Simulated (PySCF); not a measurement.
# CH$_{9}$PSSi$_{2}$: what the fields show

Input file:

```
{"job": {"kind": "nmr", "xc": "BP86", "basis": "pcSseg-1", "solvent": "tetrahydrofuran", "every": 1, "pop": false}, "charge": 0, "multiplicity": 1}
C      2.536363    -0.728958     0.075997
S      0.986000    -1.513091    -0.456187
Si    -0.370981     0.172207    -0.352897
Si    -2.550559    -0.643969    -0.332821
P      0.180629     1.462477     1.468925
H      2.366332    -0.187019     1.004542
H      3.255897    -1.524502     0.236539
H      2.891247    -0.056033    -0.699064
H     -0.015315     0.973848    -1.541158
H     -3.467917     0.477058    -0.553080
H     -2.761965    -1.622476    -1.394997
H     -2.910848    -1.260932     0.943735
H      0.810907     2.252344     0.517630
H     -0.927990     2.174155     1.037786
```

Launched as:

```sh
OMP_NUM_THREADS=1 python ens_run.py task.json out
```

Geometry: GFN2-xTB, coordinate held.

Theory: BP86/pcSseg-1, SCF density, in a tetrahydrofuran solvent model, non-relativistic in PySCF 2.14.0.

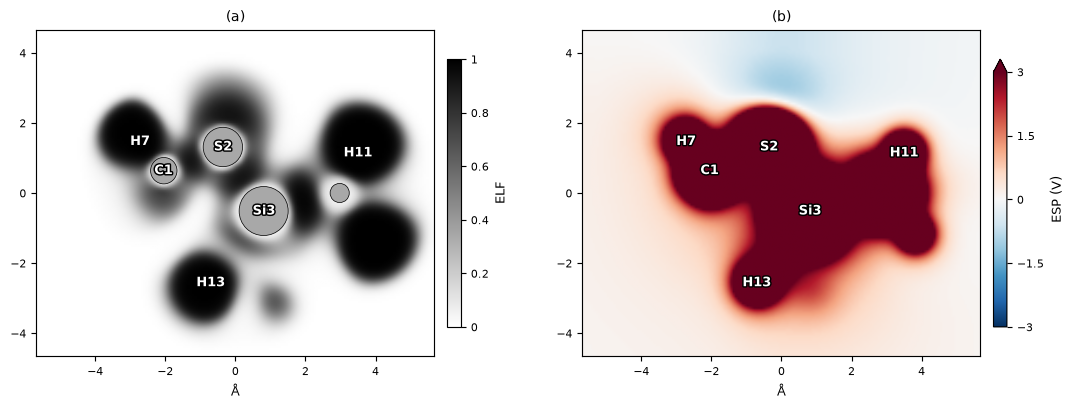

Figure 1. (a) electron localisation function; (b) molecular electrostatic potential on the plane of atoms C1, S2 and Si3. Grey discs cover the atomic cores in the ELF map.

**What does the map show?**

- The plane passes through C, S, Si and H nuclei.
- C–S (1.82 Å): the ELF peaks at about 0.90 between the atoms, as expected for a covalent bond.
- Si–S (2.17 Å): the ELF peaks at about 0.90 between the atoms: a covalent bond.
- C–H (1.08 Å): the ELF climbs to about 1 towards the hydrogen, as it does in any bond to H: an ordinary covalent bond to hydrogen.
- The ELF also peaks beside S2, away from the bonds: lone-pair regions.
- In this plane, outside the dense part of the molecule, the potential is most negative (−1.0 V) near S2.

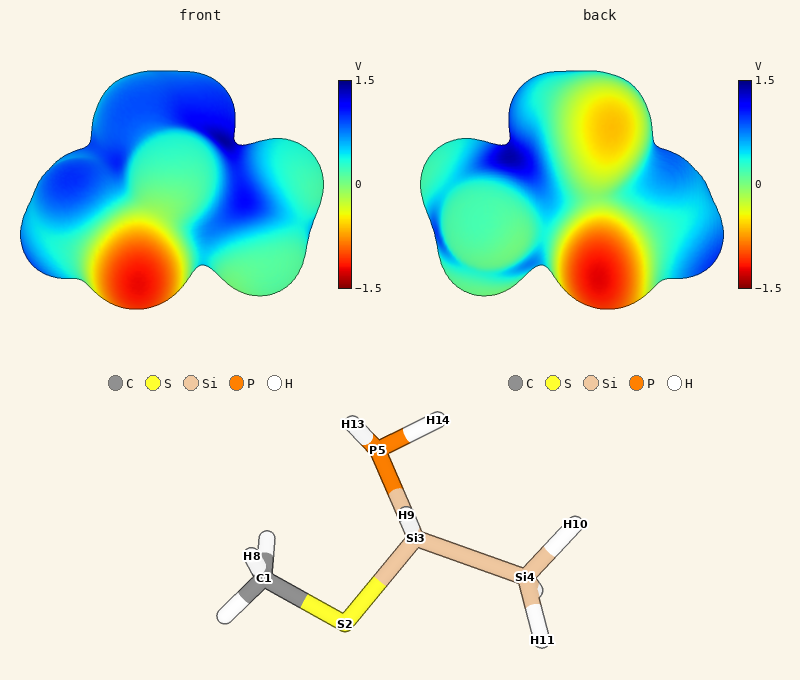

Figure 2. The molecular electrostatic potential painted on the density surface at 0.002 e/bohr³, seen from the front and from behind; the colour scale runs from red (negative) to blue (positive). The bare structure is drawn below in the same view.

**Where is the surface potential most negative and most positive?**

The most negative region (about −1.2 V) lies over S2, the most positive (about +1.3 V) over Si3 and Si4.

**What dipole moment does the calculation give?**

Its dipole moment is 2.07 D.

Timing: the BP86/pcSseg-1 NMR shielding run behind this (14 atoms in its input) needed 30 s (wall time) on one thread of Arm Neoverse N1, with a peak memory of 0.69 GiB. The host was shared, so the time is rough.
